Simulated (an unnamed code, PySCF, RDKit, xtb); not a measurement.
# SiN2H4Br2: ranking a sample of isomers, part 2 of 2

A sample of isomers of SiN2H4Br2 is drawn. Aim: find which of them has the lowest free energy at 298.15 K, then its properties. The sample is small against all isomers, and the most stable one of this formula need not be in it. One structure proposed beforehand is put among the starts (marked given), to see whether the search confirms or beats it.

xtb, the unnamed code and PySCF; isolated molecules. The steps go on from the part before.

## (12) Free energies and the winner

Energies in kcal/mol from c143a; G adds the thermal terms to the CCSD(T)/def2-SVP + MP2/def2-TZVPP - MP2/def2-SVP energy. The columns left of the relaxed level are at the tight-binding geometries.

```csv
label,SMILES,spin,GFN2-xTB,HF/STO-3G,r2SCAN-D4/def2-SVP,PBE0-D4/def2-SVP,HF/def2-SVP,MP2/def2-SVP,CCSD(T)/def2-SVP + MP2/def2-TZVPP - MP2/def2-SVP,G,share at equilibrium,T1
c143a,N[Si](N)(Br)Br,singlet,0.0,0.0,0.0,0.0,0.0,0.0,0.0,0.0,100.0 %,0.008
c270b,NN[SiH](Br)Br,singlet,32.6,34.4,51.3,53.2,56.1,56.6,59.9,58.9,< 0.1 %,0.008
```

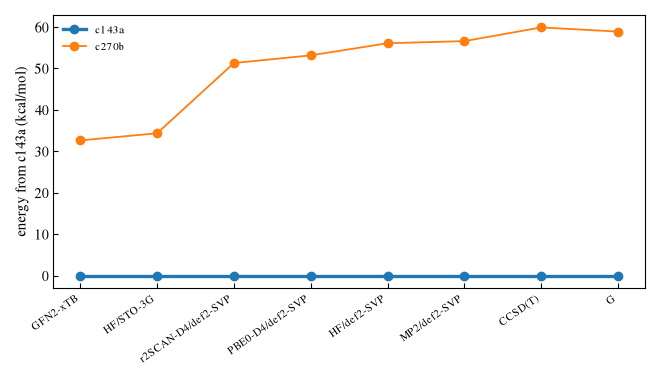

The finalists at each level, measured from c143a.

Lowest found: c143a, `N[Si](N)(Br)Br`, a singlet. Bond lengths: Br1–Si5 2.236 Å, Br2–Si5 2.236 Å, N3–Si5 1.703 Å, N4–Si5 1.703 Å, N3–H6 1.013 Å, N3–H7 1.014 Å, N4–H8 1.013 Å, N4–H9 1.014 Å. Some angles: Br1–Si5–Br2 105.9°, Br1–Si5–N3 116.7°, Br1–Si5–N4 104.5°, Br2–Si5–N3 104.5°, Br2–Si5–N4 116.7°, N3–Si5–N4 108.9°, Si5–N3–H6 120.2°, Si5–N3–H7 119.3°, Si5–N4–H8 120.2°, Si5–N4–H9 119.3°.

```xyz
9

Br    2.4966   -0.3124    0.2872
Br    0.0170   -1.6935   -1.8758
N    -0.2964    1.2269   -0.7869
N    -0.4601   -0.6161    1.2763
Si    0.3138   -0.2484   -0.1950
H    -0.2098    1.4560   -1.7700
H    -0.2689    2.0492   -0.1936
H    -0.0302   -1.2586    1.9312
H    -1.4734   -0.6494    1.3095
```

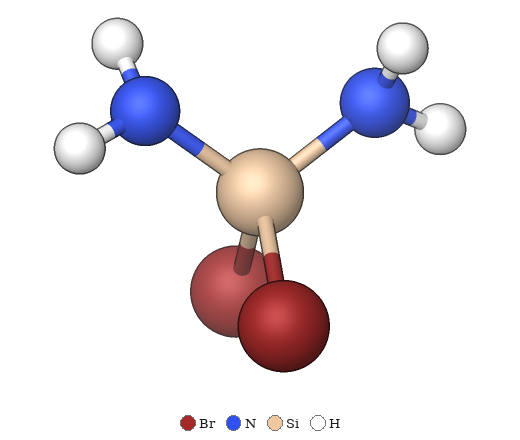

The lowest structure found, seen from a chosen angle (bromine red, nitrogen blue, silicon light orange, hydrogen white).

## (13) Density, orbitals and dipole (PBE0/def2-SVPD)

Input file input.yaml:

```yaml
crystal:
  periodic: [false, false, false]
  atoms:
    - {symbol: Br, position_ang: [2.496603, -0.312419, 0.287248]}
    - {symbol: Br, position_ang: [0.016961, -1.693518, -1.875752]}
    - {symbol: N, position_ang: [-0.296398, 1.226864, -0.786939]}
    - {symbol: "N", position_ang: [-0.460074, -0.616075, 1.276344]}
    - {symbol: Si, position_ang: [0.313812, -0.248391, -0.195044]}
    - {symbol: H, position_ang: [-0.209832, 1.456009, -1.770000]}
    - {symbol: H, position_ang: [-0.268924, 2.049235, -0.193640]}
    - {symbol: H, position_ang: [-0.030241, -1.258563, 1.931219]}
    - {symbol: H, position_ang: [-1.473407, -0.649442, 1.309464]}
basis:
  gaussian:
    orbitals: def2-SVPD
hamiltonian:
  xc: {name: PBE0}
output:
  forces: true
  orbitals: {seedname: orbitals}
```

Command:

```sh
$ dft run input.yaml --threads 2 --pin off --max-ram 6090MiB --events-out events.jsonl --progress --plain --runs-dir runs
```

Standard output (excerpt; [...] marks lines left out):

```text
Warning: RAYON_NUM_THREADS=2 ignored (pool sized by the plan → 2); use --threads N
Functional definition: PBE0
  name "PBE0"
[...]
1720 factors; integrals over basis functions are off by at most 1.2e-3 eV
[...]
mean field -150976.07695873 eV, -5548.2684929728 hartree, gradient 6.3e-5 eV, S^2 0.000000; 0 other end points of the search recorded, 0 dependent functions left out
[...]
reference -150976.07700341 eV, -5548.2684946147 hartree; 51, 51 occupied and 127, 127 virtual orbitals, 1720 factors
Total energy: -150976.07700341 eV, -5548.2684946147 hartree
Atom 0 at     2.496603    -0.312419     0.287248 Å, force     0.038916     0.000976     0.015523 eV/Å
Atom 1 at     0.016961    -1.693518    -1.875752 Å, force    -0.011257    -0.023130    -0.033078 eV/Å
Atom 2 at    -0.296398     1.226864    -0.786939 Å, force     0.022967     0.164432    -0.072129 eV/Å
Atom 3 at    -0.460074    -0.616075     1.276344 Å, force    -0.084481    -0.115190     0.111050 eV/Å
Atom 4 at     0.313812    -0.248391    -0.195044 Å, force     0.056656    -0.045332    -0.035938 eV/Å
Atom 5 at    -0.209832     1.456009    -1.770000 Å, force    -0.025778    -0.001276     0.088260 eV/Å
Atom 6 at    -0.268924     2.049235    -0.193640 Å, force    -0.032162    -0.064371    -0.059996 eV/Å
Atom 7 at    -0.030241    -1.258563     1.931219 Å, force    -0.053268     0.064576    -0.038041 eV/Å
Atom 8 at    -1.473407    -0.649442     1.309464 Å, force     0.088407     0.019316     0.024349 eV/Å
Dipole moment:    -0.355029     0.284101     0.225597 e Å
```

It took 9.3 s on 2 threads of Arm Neoverse V1, shared host; peak memory 0.62 GiB.

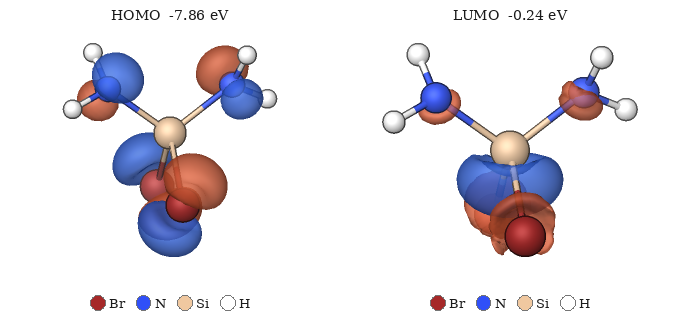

Frontier orbitals of this run, surfaces at ±0.2 Å^-3/2.

## (14) Electronic excitations (TD-CAM-B3LYP/def2-SVPD)

An in-house driver calls PySCF's response routines at TD-CAM-B3LYP/def2-SVPD; it has no typed input.

Standard output:

```text
coarse grid: 41208 points
cycle   1  E = -5549.2450665335  dE = -1.630e+00  |g| = 5.361e-01  |ddm| = 4.106e+00
cycle   2  E = -5549.2516097917  dE = -6.543e-03  |g| = 5.276e-01  |ddm| = 1.734e+00
cycle   3  E = -5549.3131939035  dE = -6.158e-02  |g| = 5.540e-02  |ddm| = 7.663e-01
cycle   4  E = -5549.3138535055  dE = -6.596e-04  |g| = 1.545e-02  |ddm| = 1.147e-01
cycle   5  E = -5549.3139137577  dE = -6.025e-05  |g| = 7.779e-03  |ddm| = 3.643e-02
cycle   6  E = -5549.3139294275  dE = -1.567e-05  |g| = 7.176e-04  |ddm| = 1.614e-02
cycle   7  E = -5549.3139296737  dE = -2.462e-07  |g| = 1.890e-04  |ddm| = 3.303e-03
final grid: 81552 points
cycle   8  E = -5549.3138922315  dE = -3.386e-08  |g| = 1.148e-04  |ddm| = 2.203e-03
cycle   9  E = -5549.3138922347  dE = -3.154e-09  |g| = 7.364e-05  |ddm| = 4.745e-04
cycle  10  E = -5549.3138922363  dE = -1.630e-09  |g| = 1.081e-05  |ddm| = 1.270e-04
cycle  11  E = -5549.3138922363  dE = -2.728e-11  |g| = 7.381e-06  |ddm| = 3.425e-05
converged SCF energy = -5549.3138922363

Static polarisability (au): isotropic 83.688, principal 74.217 83.088 93.761

Singlet excitations
state   eV       nm        f      main configurations
  1   6.5850    188.3   0.00869   H->L 0.75, H->L+1 0.12
  2   6.8526    180.9   0.01707   H-1->L 0.73, H-1->L+1 0.08
  3   7.0553    175.7   0.10703   H-2->L 0.59, H->L+1 0.14
  4   7.2043    172.1   0.02083   H->L+1 0.48, H-2->L+1 0.18, H-5->L 0.08
  5   7.2158    171.8   0.01909   H-1->L+1 0.45, H-3->L 0.19
  6   7.4003    167.5   0.04355   H-4->L 0.45, H-4->L+1 0.17, H->L+2 0.12
  7   7.6787    161.5   0.12327   H-5->L 0.30, H-2->L 0.17, H-2->L+1 0.12
  8   7.6859    161.3   0.02318   H-3->L 0.40, H-1->L+1 0.24, H-3->L+1 0.14

Triplet excitations (Tamm-Dancoff, eV): 6.1721 6.4399 6.5317
```

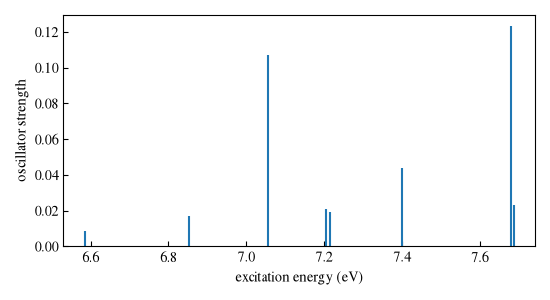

Vertical excitations as sticks.

The roots found:

```csv
excited state,energy (eV),strength
1,6.585,0.0087
2,6.853,0.0171
3,7.055,0.1070
4,7.204,0.0208
5,7.216,0.0191
6,7.400,0.0435
7,7.679,0.1233
8,7.686,0.0232
```

## (15) NMR shieldings (GIAO PBE0/pcSseg-1)

An in-house driver calls PySCF's response routines at GIAO PBE0/pcSseg-1; it has no typed input.

Standard output:

```text
coarse grid: 41208 points
cycle   1  E = -5548.3966467929  dE = -1.909e+00  |g| = 1.080e+00  |ddm| = 3.032e+00
cycle   2  E = -5548.3640712249  dE =  3.258e-02  |g| = 8.119e-01  |ddm| = 9.234e-01
cycle   3  E = -5548.4567132167  dE = -9.264e-02  |g| = 2.859e-01  |ddm| = 7.558e-01
cycle   4  E = -5548.4737088964  dE = -1.700e-02  |g| = 3.451e-02  |ddm| = 2.312e-01
cycle   5  E = -5548.4738547168  dE = -1.458e-04  |g| = 1.121e-02  |ddm| = 3.442e-02
cycle   6  E = -5548.4738901809  dE = -3.546e-05  |g| = 2.180e-03  |ddm| = 1.361e-02
cycle   7  E = -5548.4738910880  dE = -9.071e-07  |g| = 5.661e-04  |ddm| = 2.754e-03
final grid: 81552 points
cycle   8  E = -5548.4738796414  dE = -3.079e-08  |g| = 6.427e-04  |ddm| = 1.414e-03
cycle   9  E = -5548.4738796278  dE =  1.364e-08  |g| = 7.217e-04  |ddm| = 1.197e-03
cycle  10  E = -5548.4738796881  dE = -6.037e-08  |g| = 7.274e-05  |ddm| = 6.215e-04
cycle  11  E = -5548.4738796893  dE = -1.175e-09  |g| = 1.007e-05  |ddm| = 6.578e-05
cycle  12  E = -5548.4738796893  dE = -2.728e-11  |g| = 1.788e-06  |ddm| = 1.327e-05
converged SCF energy = -5548.4738796893

GIAO shielding tensors (ppm)
atom      isotropic    diamagn.    paramagn.     s11        s22        s33       span
  0 Br    2390.074    3125.787    -735.713   2103.686   2188.061   2878.474    774.788
  1 Br    2390.078    3125.796    -735.718   2103.692   2188.058   2878.484    774.792
  2 N      213.385     318.038    -104.653    183.674    203.297    253.184     69.510
  3 N      213.386     318.038    -104.652    183.674    203.299    253.185     69.511
  4 Si     351.670     875.949    -524.279    329.889    337.174    387.946     58.057
  5 H       29.841      29.583       0.258     22.691     27.531     39.302     16.611
  6 H       29.953      30.011      -0.057     22.913     25.438     41.508     18.595
  7 H       29.841      29.575       0.266     22.691     27.530     39.302     16.611
  8 H       29.953      30.017      -0.064     22.913     25.438     41.508     18.595
```

Isotropic shieldings, averaged over atoms that the bond graph makes equivalent (absolute, not shifts; non-relativistic, which misses 10 ppm and more beside bromine and heavier atoms):

```csv
atoms,shielding (ppm)
"Br1, Br2",2390.1
"N3, N4",213.4
Si5,351.7
"H6, H7, H8, H9",29.90
```

## (16) The cation at the same geometry (PBE0/def2-SVPD)

Input file input.yaml:

```yaml
crystal:
  periodic: [false, false, false]
  atoms:
    - symbol: Br
      position_ang: [2.496603, -0.312419, 0.287248]
    - symbol: Br
      position_ang: [0.016961, -1.693518, -1.875752]
    - symbol: "N"
      position_ang: [-0.296398, 1.226864, -0.786939]
    - symbol: N
      position_ang: [-0.460074, -0.616075, 1.276344]
    - symbol: Si
      position_ang: [0.313812, -0.248391, -0.195044]
    - symbol: H
      position_ang: [-0.209832, 1.456009, -1.770000]
    - symbol: H
      position_ang: [-0.268924, 2.049235, -0.193640]
    - symbol: H
      position_ang: [-0.030241, -1.258563, 1.931219]
    - symbol: H
      position_ang: [-1.473407, -0.649442, 1.309464]
basis:
  gaussian:
    orbitals: def2-SVPD
total_charge: 1
magnetization:
  spin_polarized: true
  initial_magnetization: 1
hamiltonian:
  xc: pbe0
```

Command:

```sh
$ dft run input.yaml --threads 2 --pin off --max-ram 6090MiB --events-out events.jsonl --progress --plain --runs-dir runs
```

Standard output (excerpt; [...] marks lines left out):

```text
Warning: RAYON_NUM_THREADS=2 ignored (pool sized by the plan → 2); use --threads N
[... 2 set-up lines as earlier in the session ...]
[...]
1720 factors; integrals over basis functions are off by at most 1.2e-3 eV
[...]
mean field -150966.37672778 eV, -5547.9120160606 hartree, gradient 3.0e-5 eV, S^2 0.757906; 7 other end points of the search recorded, 0 dependent functions left out
reference -150966.37678226 eV, -5547.9120180627 hartree; 51, 50 occupied and 127, 128 virtual orbitals, 1720 factors
Total energy: -150966.37678226 eV, -5547.9120180627 hartree
```

Wall time 49 s (2 threads of Arm Neoverse V1, shared host); peak memory 0.95 GiB.

Difference from the parent: 9.70 eV.

## (17) The anion at the same geometry (PBE0/def2-SVPD)

Changes to input.yaml since step 16:

```diff
@@ -1 +1,4 @@
+basis:
+  gaussian:
+    orbitals: def2-SVPD
 crystal:
@@ -9,3 +12,3 @@
       position_ang: [-0.296398, 1.226864, -0.786939]
-    - symbol: N
+    - symbol: "N"
       position_ang: [-0.460074, -0.616075, 1.276344]
@@ -21,6 +24,4 @@
       position_ang: [-1.473407, -0.649442, 1.309464]
-basis:
-  gaussian:
-    orbitals: def2-SVPD
-total_charge: 1
+scf:
+  lower_state_search: off
 magnetization:
@@ -29,2 +30,3 @@
 hamiltonian:
-  xc: pbe0
+  xc: {name: PBE0}
+total_charge: -1
```

Command:

```sh
$ dft run input.yaml --threads 2 --pin off --max-ram 6090MiB --events-out events.jsonl --progress --plain --runs-dir runs
```

Standard output (excerpt; [...] marks lines left out):

```text
Warning: RAYON_NUM_THREADS=2 ignored (pool sized by the plan → 2); use --threads N
[... 2 set-up lines as earlier in the session ...]
[...]
1720 factors; integrals over basis functions are off by at most 1.2e-3 eV
[...]
mean field -150975.16528329 eV, -5548.2349895183 hartree, gradient 8.6e-6 eV, S^2 0.750998; 0 other end points of the search recorded, 0 dependent functions left out
reference -150975.16531949 eV, -5548.2349908486 hartree; 52, 51 occupied and 126, 127 virtual orbitals, 1720 factors
Total energy: -150975.16531949 eV, -5548.2349908486 hartree
Checks for a lower state left out: stability, starts, cluster_reference, orbital_swaps, neighbouring_geometries, increment
```

It took 10 s on 2 threads of Arm Neoverse V1, shared host; peak memory 0.7 GiB.

Parent less the species with the added electron: -0.91 eV. The extra electron isn't bound at this geometry, so the number measures the basis, not the molecule.

## (18) The triplet at the same geometry (PBE0/def2-SVPD)

Changes to input.yaml since step 17:

```diff
@@ -1,4 +1 @@
-basis:
-  gaussian:
-    orbitals: def2-SVPD
 crystal:
@@ -10,5 +7,5 @@
       position_ang: [0.016961, -1.693518, -1.875752]
-    - symbol: "N"
+    - symbol: N
       position_ang: [-0.296398, 1.226864, -0.786939]
-    - symbol: "N"
+    - symbol: N
       position_ang: [-0.460074, -0.616075, 1.276344]
@@ -24,9 +21,9 @@
       position_ang: [-1.473407, -0.649442, 1.309464]
-scf:
-  lower_state_search: off
+basis:
+  gaussian:
+    orbitals: def2-SVPD
 magnetization:
   spin_polarized: true
-  initial_magnetization: 1
+  initial_magnetization: 2
 hamiltonian:
   xc: {name: PBE0}
-total_charge: -1
```

Command:

```sh
$ dft run input.yaml --threads 2 --pin off --max-ram 6090MiB --events-out events.jsonl --progress --plain --runs-dir runs
```

Standard output (excerpt; [...] marks lines left out):

```text
Warning: RAYON_NUM_THREADS=2 ignored (pool sized by the plan → 2); use --threads N
[... 2 set-up lines as earlier in the session ...]
[...]
1720 factors; integrals over basis functions are off by at most 1.2e-3 eV
[...]
mean field -150969.96236153 eV, -5548.0437856705 hartree, gradient 1.4e-5 eV, S^2 2.006657; 7 other end points of the search recorded, 0 dependent functions left out
reference -150969.96240337 eV, -5548.0437872080 hartree; 52, 50 occupied and 126, 128 virtual orbitals, 1720 factors
Total energy: -150969.96240337 eV, -5548.0437872080 hartree
```

Run time: 54 s. Hardware: 2 threads of Arm Neoverse V1, shared host; peak memory 0.96 GiB.

It lies 6.11 eV above the singlet.

## (19) What came out

This closing draws on all 2 parts.

| quantity | value |
| --- | --- |
| lowest structure found | N[Si](N)(Br)Br, singlet |
| next finalist | NN[SiH](Br)Br, singlet, 58.9 kcal/mol higher in G |
| share at equilibrium, among the finalists | 100.0 % |
| funnel | 6 starts, 4 minima at GFN2-xTB, 6 screening runs, 3 relaxed, 2 ranked |
| dipole moment (PBE0/def2-SVPD) | 2.44 D |
| HOMO energy (PBE0/def2-SVPD) | -7.86 eV |
| LUMO energy (PBE0/def2-SVPD) | -0.24 eV |
| HOMO–LUMO gap (PBE0/def2-SVPD) | 7.62 eV |
| lowest excitation (TD-CAM-B3LYP/def2-SVPD) | 6.58 eV (f = 0.009) |
| strongest of the states computed, same level | 7.68 eV (f = 0.123) |
| lowest triplet excitation, same level, Tamm-Dancoff | 6.17 eV |
| vertical ionisation energy | 9.70 eV |
| vertical electron affinity | -0.91 eV (unbound: the value depends on the basis) |
| vertical triplet less singlet | +6.11 eV |

In words: `N[Si](N)(Br)Br` comes out lowest. Among the finalists first place is clear (58.9 kcal/mol); structures outside the list aren't covered. GFN2-xTB, HF/STO-3G, r2SCAN-D4/def2-SVP, PBE0-D4/def2-SVP, HF/def2-SVP and MP2/def2-SVP already put its bonding pattern lowest among the structures in one piece. The structure proposed beforehand is the winner. Lowest found is not proven lowest: the search is finite, and each finalist counts with one conformer. Only 2 drawn patterns were tried, so whole families of isomers are missing, and the result ranks this sample alone.
